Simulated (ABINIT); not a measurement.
**Positron calculation, with input and output: Cu (part 1 of 2)**

Cu (Fm-3m, 3 atoms in the cell), computed with Kohn-Sham DFT of a periodic cell, PBE, JTH PAW PBE v2.0, no spin polarisation (ABINIT 10.8.3).

The structure was built on a prototype by a generator; it need not be a known phase. The geometry was changed: volume scaled by 0.96.

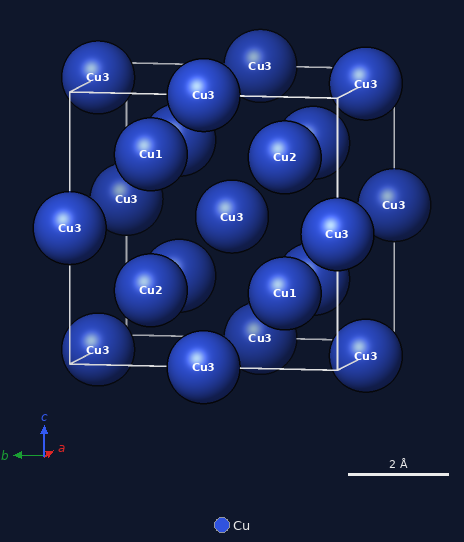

Figure 1. The structure (spheres-only view of the cell 4 times as large as that of the calculation, set on its symmetry axes, seen at an oblique angle; atoms are numbered from 1 in the order of the input). An atom can appear more than once, as a periodic image.

Summary

| quantity | value |
| --- | --- |
| outcome | converged |
| space group (tolerance 0.01 Å) | Fm-3m (225) |
| electrons treated | 57 |
| free energy | −16159.3648 eV |
| positron lifetime (one of the program's estimates) | 160.5 ps |
| Fermi energy | 5.413 eV |
| gap on the k-point mesh | none (metallic) |
| pressure | 3.26 GPa |
| largest force (length of the vector) | under 0.001 eV/Å |
| hardware | 1 thread of Intel Xeon (Granite Rapids), 32 GiB of memory available, shared host |
| wall time | 28 s |
| peak memory | 0.12 GiB |

Remarks

Points of doubt noted for this run: cutoff too low for stress; PAW basis incomplete for positron.

Input
```
ndtset 2

pp_dirpath "./"
pseudos "Cu.GGA_PBE-JTH.xml"

acell 3.8791459314 3.8791459314 3.8791459314 Angstrom
rprim
     0.0000000000     0.7071067812     0.7071067812
     0.7071067812     0.0000000000     0.7071067812
     0.7071067812     0.7071067812     0.0000000000
ntypat 1
znucl 29
natom 3
typat 1 1 1
chkprim 0
chksymtnons 0
tolsym 1.0e-6
xred
            1/4            1/4            1/4
            3/4            3/4            3/4
            1/2            1/2            1/2

ecut 22.0
pawecutdg 44.0

ixc 11

nstep 80

iomode 3
prteig 0
prtebands 0
prtwf 0

kptopt1 1
ngkpt1 6 6 6
nshiftk1 1
shiftk1 0.0 0.0 0.0
nband1 35
occopt1 6
tsmear1 0.00734986
tolvrs1 1.0e-10
prtden1 1

positron2 1
ixcpositron2 31
getden2 1
kptopt2 0
nkpt2 1
kpt2 0.0 0.0 0.0
nband2 1
occopt2 2
occ2 1.0
posocc2 1.0
toldfe2 1.0e-7
nline2 10
nnsclo2 2
optforces2 0
optstress2 0
prtden2 0
```

Launch command:
```bash
abinit run.abi > log 2>&1
```

What the program printed
```
.Version 10.8.3 of ABINIT
 DATASET    1 : space group Fm -3 m (#225); Bravais cF (face-center cubic)
================================================================================
 Values of the parameters that define the memory need for DATASET  1.
     intxc =       0    ionmov =       0      iscf =      17    lmnmax =      18
     lnmax =       6     mgfft =      32  mpssoang =       3    mqgrid =    3001
     natom =       3  nloc_mem =       2    nspden =       1   nspinor =       1
    nsppol =       1      nsym =      48    n1xccc =       1    ntypat =       1
    occopt =       6   xclevel =       2
       mpw =        1384          nfft =       32768          nkpt =          16
 PAW method is used; the additional fine FFT grid is defined by:
   mgfftf=        45    nfftf =     91125
================================================================================
================================================================================

 DATASET    2 : space group Fm -3 m (#225); Bravais cF (face-center cubic)
================================================================================
 Values of the parameters that define the memory need for DATASET  2.
     intxc =       0    ionmov =       0      iscf =      17    lmnmax =      18
     lnmax =       6     mgfft =      32  mpssoang =       3    mqgrid =    3001
     natom =       3  nloc_mem =       2    nspden =       1   nspinor =       1
    nsppol =       1      nsym =      48    n1xccc =       1    ntypat =       1
    occopt =       2   xclevel =       2
       mpw =         682          nfft =       32768          nkpt =           1
 PAW method is used; the additional fine FFT grid is defined by:
   mgfftf=        45    nfftf =     91125
================================================================================
================================================================================

--------------------------------------------------------------------------------
------------- Echo of variables that govern the present computation ------------
--------------------------------------------------------------------------------
 -outvars: echo values of preprocessed input variables --------
            acell      7.3305234128E+00  7.3305234128E+00  7.3305234128E+00 Bohr
              amu      6.35460000E+01
          chkprim           0
      chksymtnons           0
             ecut      2.20000000E+01 Hartree
           getden1          0
           getden2          1
              ixc          11
      ixcpositron1          1
      ixcpositron2         31
           jdtset        1    2
           kptopt1          1
           kptopt2          0
         kptrlatt        6    0    0      0    6    0      0    0    6
          kptrlen1     4.39831405E+01
          kptrlen2     3.00000000E+01
            natom           3
            nband1         35
            nband2          1
           ndtset           2
            ngfft          32      32      32
          ngfftdg          45      45      45
             nkpt1         16
             nkpt2          1
            nline1          4
            nline2         10
           nnsclo1          0
           nnsclo2          2
            nstep          80
             nsym          48
           ntypat           1
           occopt1          6
           occopt2          2
        optforces1          2
        optforces2          0
        optstress1          1
        optstress2          0
        pawecutdg      4.40000000E+01 Hartree
         positron1          0
         positron2          1
           prtden1          1
           prtden2          0
        prtebands           0
           prteig           0
            prtwf           0
            rprim      0.0000000000E+00  7.0710678120E-01  7.0710678120E-01
                       7.0710678120E-01  0.0000000000E+00  7.0710678120E-01
                       7.0710678120E-01  7.0710678120E-01  0.0000000000E+00
           shiftk1     0.00000000E+00  0.00000000E+00  0.00000000E+00
           shiftk2     5.00000000E-01  5.00000000E-01  5.00000000E-01
          spgroup         225
           toldfe1     0.00000000E+00 Hartree
           toldfe2     1.00000000E-07 Hartree
           tolsym      1.00000000E-06
           tolvrs1     1.00000000E-10
           tolvrs2     0.00000000E+00
           tsmear1     7.34986000E-03 Hartree
           tsmear2     1.00000000E-02 Hartree
            typat      1  1  1
           useylm           1
           xangst      1.3714851967E+00  1.3714851967E+00  1.3714851967E+00
                       4.1144555900E+00  4.1144555900E+00  4.1144555900E+00
                       2.7429703934E+00  2.7429703934E+00  2.7429703934E+00
            xcart      2.5917314075E+00  2.5917314075E+00  2.5917314075E+00
                       7.7751942224E+00  7.7751942224E+00  7.7751942224E+00
                       5.1834628149E+00  5.1834628149E+00  5.1834628149E+00
             xred      2.5000000000E-01  2.5000000000E-01  2.5000000000E-01
                       7.5000000000E-01  7.5000000000E-01  7.5000000000E-01
                       5.0000000000E-01  5.0000000000E-01  5.0000000000E-01
            znucl       29.00000

================================================================================

 chkinp: Checking input parameters for consistency, jdtset=   1.

 chkinp: Checking input parameters for consistency, jdtset=   2.

================================================================================
== DATASET  1 ==================================================================

--- !DatasetInfo
iteration_state: {dtset: 1, }
dimensions: {natom: 3, nkpt: 16, mband: 35, nsppol: 1, nspinor: 1, nspden: 1, mpw: 1384, }
cutoff_energies: {ecut:  22.0, pawecutdg:  44.0, }
electrons: {nelect:   5.70000000E+01, charge:   0.00000000E+00, occopt:   6.00000000E+00, tsmear:   7.34986000E-03, }
meta: {optdriver: 0, ionmov: 0, optcell: 0, iscf: 17, paral_kgb: 0, }
...

 Exchange-correlation functional for the present dataset will be:
  GGA: Perdew-Burke-Ernzerhof functional - ixc=11
  J.P.Perdew, K.Burke, M.Ernzerhof, PRL 77, 3865 (1996)

 Real(R)+Recip(G) space primitive vectors, cartesian coordinates (Bohr,Bohr^-1):
 R(1)=  0.0000000  5.1834628  5.1834628  G(1)= -0.0964606  0.0964606  0.0964606
 R(2)=  5.1834628  0.0000000  5.1834628  G(2)=  0.0964606 -0.0964606  0.0964606
 R(3)=  5.1834628  5.1834628  0.0000000  G(3)=  0.0964606  0.0964606 -0.0964606
 Unit cell volume ucvol=  2.7854153E+02 bohr^3
 Angles (23,13,12)=  6.00000000E+01  6.00000000E+01  6.00000000E+01 degrees

 Coarse grid specifications (used for wave-functions):

 getcut: wavevector=  0.0000  0.0000  0.0000  ngfft=  32  32  32
         ecut(hartree)=     22.000   => boxcut(ratio)=   2.06747

 Fine grid specifications (used for densities):

 getcut: wavevector=  0.0000  0.0000  0.0000  ngfft=  45  45  45
         ecut(hartree)=     44.000   => boxcut(ratio)=   2.01014

--- Pseudopotential description ------------------------------------------------
- pspini: atom type   1  psp file is ./Cu.GGA_PBE-JTH.xml
 Pseudopotential format is: paw10
 basis_size (lnmax)=  6 (lmn_size= 18), orbitals=   0   0   1   1   2   2
 Spheres core radius: rc_sph= 2.00090475
 Shapefunction is SIN type: shapef(r)=[sin(pi*r/rshp)/(pi*r/rshp)]**2
 Radius for shape functions =  1.80603571
 Compensation charge density is not taken into account in XC energy/potential

   6.36317926E+03                                ecore*ucvol(ha*bohr**3)
--------------------------------------------------------------------------------

================================================================================

--- !BeginCycle
iteration_state: {dtset: 1, }
solver: {iscf: 17, nstep: 80, nline: 4, wfoptalg: 10, }
tolerances: {tolvrs: 1.00E-10, }
...

     iter   Etot(hartree)      deltaE(h)  residm     nres2
 ETOT  1  -587.24158751660    -5.872E+02 4.235E+01 3.210E+01
 ETOT  2  -593.87176586992    -6.630E+00 1.555E-01 7.032E+00
 ETOT  3  -593.89226204781    -2.050E-02 6.501E-02 2.514E+01
 ETOT  4  -593.84922132093     4.304E-02 1.514E-02 7.231E-01
 ETOT  5  -593.84742233201     1.799E-03 4.727E-03 6.376E-01
 ETOT  6  -593.84608003771     1.342E-03 7.852E-04 1.578E-01
 ETOT  7  -593.84570568231     3.744E-04 6.631E-04 6.686E-03
 ETOT  8  -593.84576605663    -6.037E-05 7.915E-04 2.506E-02
 ETOT  9  -593.84570568489     6.037E-05 3.627E-04 9.657E-04
 ETOT 10  -593.84570479399     8.909E-07 4.269E-04 2.333E-04
 ETOT 11  -593.84570487694    -8.295E-08 1.733E-04 1.937E-04
 ETOT 12  -593.84570453285     3.441E-07 1.815E-04 3.237E-06
 ETOT 13  -593.84570453155     1.298E-09 7.117E-05 6.328E-07
 ETOT 14  -593.84570452978     1.770E-09 7.306E-05 3.040E-07
 ETOT 15  -593.84570452943     3.464E-10 2.910E-05 1.018E-07
 ETOT 16  -593.84570452929     1.492E-10 3.003E-05 1.128E-08
 ETOT 17  -593.84570452927     1.307E-11 1.224E-05 3.708E-09
 ETOT 18  -593.84570452926     1.046E-11 1.274E-05 3.030E-10
 ETOT 19  -593.84570452926     1.137E-13 5.262E-06 3.563E-11

 At SCF step   19       nres2   =  3.56E-11 < tolvrs=  1.00E-10 =>converged.

 Cartesian components of stress tensor (hartree/bohr^3)
  sigma(1 1)= -1.10673930E-04  sigma(3 2)=  0.00000000E+00
  sigma(2 2)= -1.10673930E-04  sigma(3 1)=  0.00000000E+00
  sigma(3 3)= -1.10673930E-04  sigma(2 1)=  0.00000000E+00

--- !ResultsGS
iteration_state: {dtset: 1, }
comment   : Summary of ground state results
lattice_vectors:
- [  0.0000000,   5.1834628,   5.1834628, ]
- [  5.1834628,   0.0000000,   5.1834628, ]
- [  5.1834628,   5.1834628,   0.0000000, ]
lattice_lengths: [   7.33052,    7.33052,    7.33052, ]
lattice_angles: [ 60.000,  60.000,  60.000, ] # degrees, (23, 13, 12)
lattice_volume:   2.7854153E+02
convergence: {deltae:  1.137E-13, res2:  3.563E-11, residm:  5.262E-06, diffor: null, }
etotal    :  -5.93845705E+02
entropy   :   0.00000000E+00
fermie    :   1.98930815E-01
cartesian_stress_tensor: # hartree/bohr^3
- [ -1.10673930E-04,   0.00000000E+00,   0.00000000E+00, ]
- [  0.00000000E+00,  -1.10673930E-04,   0.00000000E+00, ]
- [  0.00000000E+00,   0.00000000E+00,  -1.10673930E-04, ]
pressure_GPa:   3.2561E+00
xred      :
- [  2.5000E-01,   2.5000E-01,   2.5000E-01, Cu]
- [  7.5000E-01,   7.5000E-01,   7.5000E-01, Cu]
- [  5.0000E-01,   5.0000E-01,   5.0000E-01, Cu]
cartesian_forces: # hartree/bohr
- [  1.65715836E-30,  -3.38195584E-32,  -1.58951924E-30, ]
- [ -3.31431672E-30,   6.76391168E-32,   3.17903849E-30, ]
- [  1.65715836E-30,  -3.38195584E-32,  -1.58951924E-30, ]
force_length_stats: {min:   2.29649494E-30, max:   4.59298989E-30, mean:   3.06199326E-30, }
...

 Integrated electronic density in atomic spheres:
 ------------------------------------------------
 Atom  Sphere_radius  Integrated_density
    1        2.00090         17.34901882
    2        2.00090         17.34901882
    3        2.00090         17.46409231

================================================================================

 ----iterations are completed or convergence reached----
```
